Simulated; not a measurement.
**What a change does: single-point calculation on C₂F₃N**

System: C₂F₃N, charge +1, multiplicity 2.
Method of run 1: UKS r2SCAN-D4/def2-TZVPP.

The geometry comes from this level: PBE0-D4/def2-TZVPP. Text and figures count atoms from 1; the logs count them from 0 in places.

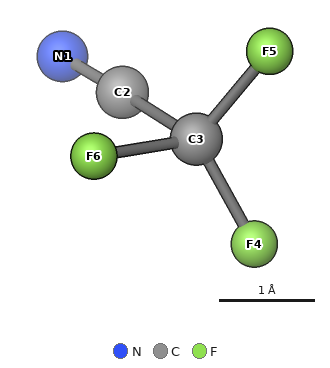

The input geometry (ball-and-stick view, seen at a tilt; atoms are numbered from 1 in the order of the input).

Input, run 1:
```yaml
crystal:
  periodic: [false, false, false]
  atoms:
    - { symbol: "N", position_ang: [2.36423274, 0.11906847, -0.01498063] }
    - { symbol: C, position_ang: [1.16620695, 0.01791042, 0.00964133] }
    - { symbol: C, position_ang: [-0.38077223, -0.0736423, 0.02522941] }
    - { symbol: F, position_ang: [-0.79147693, -1.00669964, -0.75891304] }
    - { symbol: F, position_ang: [-0.82016694, -0.18338858, 1.22898897] }
    - { symbol: F, position_ang: [-0.5903836, 1.14256164, -0.48150605] }
magnetization:
  spin_polarized: true
  initial_magnetization: 1
total_charge: 1
basis:
  gaussian: { orbitals: def2-TZVPP }
hamiltonian:
  xc: r2scan
  dispersion: d4
```

Command:
```bash
dft run input.yaml --threads 4 --pin off --max-ram 10240MiB --backend cpu --events-out ev --progress --plain --runs-dir out
```

Hardware: 4 threads of Intel Xeon @ 2.50GHz (Skylake/Cascade Lake), 12 GiB of memory available, shared host.

Output (run 1):
```
Engine: dft, x86_64-unknown-linux-gnu
Functional definition: r2SCAN
  parameter k0 = 0.174
  parameter k1 = 0.065
  parameter a1 = 4.9479
  exchange = r2scan_x(k0 = k0, k1 = k1, a1 = a1)
  correlation = r2scan_c
983 factors; their error is unknown
mean field evaluation 1: about -11694.0383 eV, gradient 4.8e1 eV
mean field evaluation 2: about -11670.8823 eV, gradient 9.2e1 eV
mean field evaluation 4: about -11699.2516 eV, gradient 1.2e1 eV
mean field evaluation 8: about -11699.8752 eV, gradient 6.6e-1 eV
mean field evaluation 16: about -11699.8663 eV, gradient 3.8e-2 eV
mean field evaluation 32: about -11699.8663 eV, gradient 8.3e-5 eV
mean field evaluation 64: about -11699.5966 eV, gradient 9.6e-1 eV
mean field -11699.86634782 eV, -429.9621578282 hartree, gradient 9.5e-6 eV, S^2 0.758952; 7 other end points of the search recorded, 0 dependent functions left out
reference -11699.86635455 eV, -429.9621580755 hartree; 23, 22 occupied and 163, 164 virtual orbitals, 983 factors
Total energy: -11699.88781206 eV, -429.9629466243 hartree
```

Run 2 used a changed input.

The two runs side by side:

| quantity | run 1 | run 2 |
| --- | --- | --- |
| outcome | converged | converged |
| total energy (hartree) | −429.962947 | −429.732229 |
| ⟨S²⟩ | 0.759 | 0.756 |
| basis functions | 186 | 186 |
| wall time (shared host) | 18 s | 12 s |

What was changed in the input?

The change (lines with − go, lines with + come):
```diff
-  xc: r2scan
+  xc: pbe
```

The total energies belong to different methods, so their difference says nothing on which is more stable or more accurate. The functional changes from r2SCAN to PBE. On the same kind of shared host run 2 took about 0.69 times as long.

Output (run 2):
```
Engine: dft, x86_64-unknown-linux-gnu
Functional definition: PBE
  parameter kappa = 0.804
  parameter beta = 0.06672455060314922
  exchange = pbe_x(kappa = kappa, mu = beta*pi^2/3)
  correlation = pbe_c(beta = beta)
983 factors; their error is unknown
mean field evaluation 1: about -11686.7777 eV, gradient 5.1e1 eV
mean field evaluation 2: about -11657.9393 eV, gradient 1.0e2 eV
mean field evaluation 4: about -11691.5563 eV, gradient 2.2e1 eV
mean field evaluation 8: about -11693.5324 eV, gradient 1.1e0 eV
mean field evaluation 16: about -11693.5219 eV, gradient 2.8e-2 eV
mean field evaluation 32: about -11693.5219 eV, gradient 1.2e-4 eV
mean field evaluation 64: about -11693.4718 eV, gradient 1.8e0 eV
mean field evaluation 96: about -11693.2596 eV, gradient 2.6e-1 eV
mean field -11693.52185839 eV, -429.7290021420 hartree, gradient 1.3e-6 eV, S^2 0.755536; 10 other end points of the search recorded, 0 dependent functions left out
reference -11693.52188276 eV, -429.7290030376 hartree; 23, 22 occupied and 163, 164 virtual orbitals, 983 factors
Total energy: -11693.60965304 eV, -429.7322285360 hartree
```
